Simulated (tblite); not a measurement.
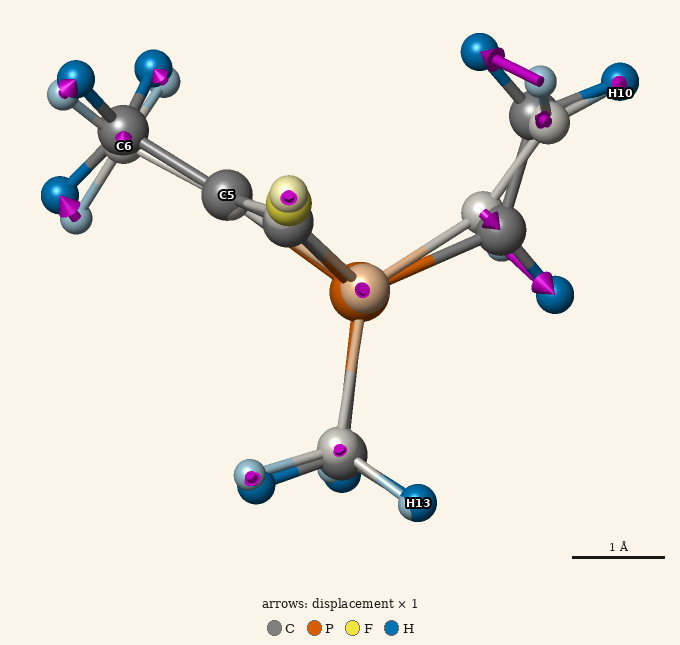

This is a relaxation of C6H9FP (charge +1). The starting structure is drawn faded, the final one solid; purple arrows show the displacements, at their true length. The two geometries are superimposed by the best rigid fit.

Style: ball-and-stick. Shown face on.

These are results of GFN2-xTB geometry optimisation, gas phase (tblite), not measurements. 

**Which element moves most?**

Hydrogen: up to 0.98 Å, against 0.29 Å for carbon.

**Describe the change and its energy.**

An H atom moves most after the best rigid fit: 0.98 Å. Largest moves by element: H 0.98 Å, C 0.29 Å, F 0.18 Å, P 0.16 Å. Among the contacts that change: C–F 1.372 → 1.302 Å, C–P 1.784 → 1.824 Å, C–C 1.499 → 1.462 Å, C–H 1.124 → 1.090 Å. Bond angles that change, for instance: C–P–C 113.1° → 121.3°, C–C–F 148.8° → 142.9°, C–C–H 117.6° → 123.1°. Among other motions, torsion angles change about C–P by about 40°. Over 106 geometry steps the energy falls by 0.371 eV.

The GFN2-xTB geometry optimisation behind this (17 atoms in its input) took 0.59 s on one thread of Arm Neoverse V2, with a peak memory of 0.18 GiB. The host was shared with other jobs.
